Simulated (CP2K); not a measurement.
# Two attempts at CH6NSb (SMILES C[NH][SbH2])

Wanted: a single-point energy of CH6NSb, GFN0-xTB.

The results are computed with CP2K 2026.2.

5 further runs of the same task are left out: 1 that didn't finish, 4 set aside as unsound or not needed.

## 1. The structure to begin with

CH6NSb: 9 atoms, total charge 0, spin state singlet. SMILES: `C[NH][SbH2]`. Geometry: a GFN2-xTB relaxation, a rough one for these elements and not checked as a minimum. This is one conformer, not always the lowest.

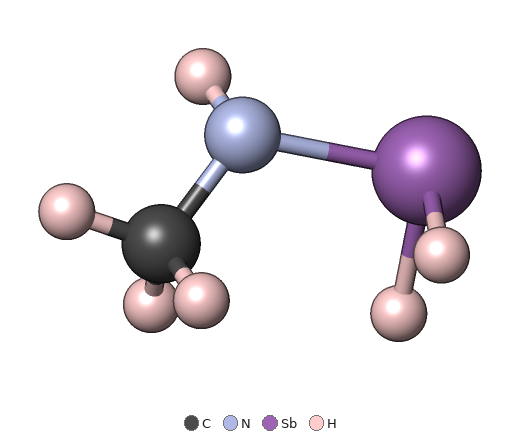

The structure, seen from a chosen angle (carbon dark grey, nitrogen light blue, antimony purple, hydrogen pink).

## 2. The input as first written

molecule.pdb

```
HETATM    1 C    MOL A   1      -0.390   0.634  -0.723  1.00  0.00           C
HETATM    2 N    MOL A   1       0.873   0.342  -0.084  1.00  0.00           N
HETATM    3 Sb   MOL A   1       0.865  -1.088   1.347  1.00  0.00          SB
HETATM    4 H    MOL A   1      -0.815  -0.218  -1.269  1.00  0.00           H
HETATM    5 H    MOL A   1      -0.263   1.465  -1.419  1.00  0.00           H
HETATM    6 H    MOL A   1      -1.100   0.932   0.048  1.00  0.00           H
HETATM    7 H    MOL A   1       1.572   0.144  -0.790  1.00  0.00           H
HETATM    8 H    MOL A   1      -0.437  -2.000   0.677  1.00  0.00           H
HETATM    9 H    MOL A   1      -0.305  -0.210   2.213  1.00  0.00           H
END
```

qs.inp

```
&global
 project_name qs
 run_type ENERGY
 print_level MEDIUM
&end global
&force_eval
 method QUICKSTEP
 &dft
  charge -2
  &qs
   method XTB
   eps_default 1.0E-10
   &xtb
    gfn_type 0
    check_atomic_charges F
   &end xtb
  &end qs
  &poisson
   periodic NONE
   poisson_solver ANALYTIC
  &end poisson
  &scf
   scf_guess ATOMIC
   eps_scf 1.0E-07
   max_scf 64
   added_mos 8
   &diagonalization
    algorithm STANDARD
   &end diagonalization
   &mixing
    method DIRECT_P_MIXING
    alpha 0.4
   &end mixing
  &end scf
  &print
   &moments
    periodic F
    reference COM
    max_moment 1
   &end moments
   &mo ON
    energies T
    occupation_numbers T
    ndigits 6
    &each
     qs_scf 0
    &end each
    add_last NUMERIC
   &end mo
   &hirshfeld OFF
   &end hirshfeld
  &end print
 &end dft
 &subsys
  &cell
   abc 14.7 15.5 15.6
   periodic NONE
  &end cell
  &topology
   coord_file_name molecule.pdb
   coord_file_format PDB
   conn_file_format OFF
   &center_coordinates
   &end center_coordinates
  &end topology
 &end subsys
&end force_eval
```

On the command line:

```sh
OMP_NUM_THREADS=1 cp2k.psmp -i qs.inp -o qs.out
```

Log:

```text
CP2K| version string:                                       CP2K version 2026.2
[...]
 GLOBAL| Method name                                                        CP2K
[...]
 GLOBAL| Run type                                                         ENERGY
[...]
                             - Atoms:                                          9
[...]
                             - Spherical basis functions:                     29
[...]
 Number of electrons:                                                         22
[...]
 TB_DIPOLE| Moment [Debye]          0.72665152      -1.95970599       0.99849540
 TB_DIPOLE| Derivative [a.u.]       0.00000000       0.00000000       0.00000000
[...]
 ENERGY| Total FORCE_EVAL ( QS ) energy [hartree]            -13.372070933809551
[...]
```

It took 0.24 s on 1 thread of Arm Neoverse V2, shared host.

## 3. Diagnosis

The run finished; that doesn't make the result usable.

What is wrong: the charge typed isn't that of the species meant. To mend it: charge 0 in place of -2.

## 4. Try two

molecule.pdb is that of step 2.

mol.inp

```
&GLOBAL
  PROJECT mol
  RUN_TYPE ENERGY
  PRINT_LEVEL MEDIUM
&END GLOBAL

&FORCE_EVAL
  METHOD QUICKSTEP
  &DFT
    &QS
      METHOD XTB
      EPS_DEFAULT 1.0E-10
      &XTB
        GFN_TYPE 0
        CHECK_ATOMIC_CHARGES F
      &END XTB
    &END QS
    &POISSON
      PERIODIC NONE
      POISSON_SOLVER ANALYTIC
    &END POISSON
    &SCF
      SCF_GUESS ATOMIC
      EPS_SCF 1.0E-07
      MAX_SCF 150
      ADDED_MOS 8
      &DIAGONALIZATION
        ALGORITHM STANDARD
      &END DIAGONALIZATION
      &MIXING
        METHOD DIRECT_P_MIXING
        ALPHA 0.4
      &END MIXING
    &END SCF
    &PRINT
      &MOMENTS
        PERIODIC F
        REFERENCE COM
        MAX_MOMENT 1
      &END MOMENTS
      &MO ON
        ENERGIES T
        OCCUPATION_NUMBERS T
        NDIGITS 6
        &EACH
          QS_SCF 0
        &END EACH
        ADD_LAST NUMERIC
      &END MO
      &HIRSHFELD OFF
      &END HIRSHFELD
    &END PRINT
  &END DFT
  &SUBSYS
    &CELL
      ABC 14.7 15.5 15.6
      PERIODIC NONE
    &END CELL
    &TOPOLOGY
      COORD_FILE_NAME molecule.pdb
      COORD_FILE_FORMAT PDB
      CONN_FILE_FORMAT OFF
      &CENTER_COORDINATES
      &END CENTER_COORDINATES
    &END TOPOLOGY
  &END SUBSYS
&END FORCE_EVAL
```

On the command line:

```sh
OMP_NUM_THREADS=1 cp2k.psmp -i mol.inp > mol.out 2>&1
```

Log:

```text
CP2K| version string:                                       CP2K version 2026.2
[...]
 GLOBAL| Method name                                                        CP2K
[...]
 GLOBAL| Run type                                                         ENERGY
[...]
                             - Atoms:                                          9
[...]
                             - Spherical basis functions:                     29
[...]
 Number of electrons:                                                         20
[...]
 TB_DIPOLE| Moment [Debye]          1.82643651      -2.03432322       1.10701245
 TB_DIPOLE| Derivative [a.u.]       0.00000000       0.00000000       0.00000000
[...]
 ENERGY| Total FORCE_EVAL ( QS ) energy [hartree]            -11.028358123058300
[...]
```

Run time: 0.22 s. Hardware: 1 thread of Arm Neoverse V2, shared host.

## 5. Outcome

Level: GFN0-xTB.

```
                                 quantity         value
                             total energy  -11.02836 Eh
dipole moment (from atomic charges alone)        2.95 D
                              HOMO energy     -11.73 eV
                              LUMO energy      -6.73 eV
                            HOMO–LUMO gap       5.00 eV
                        dispersion energy  -5.64 kJ/mol
```

The dipole comes from point charges on the atoms alone, without atomic dipoles, so it is partial.
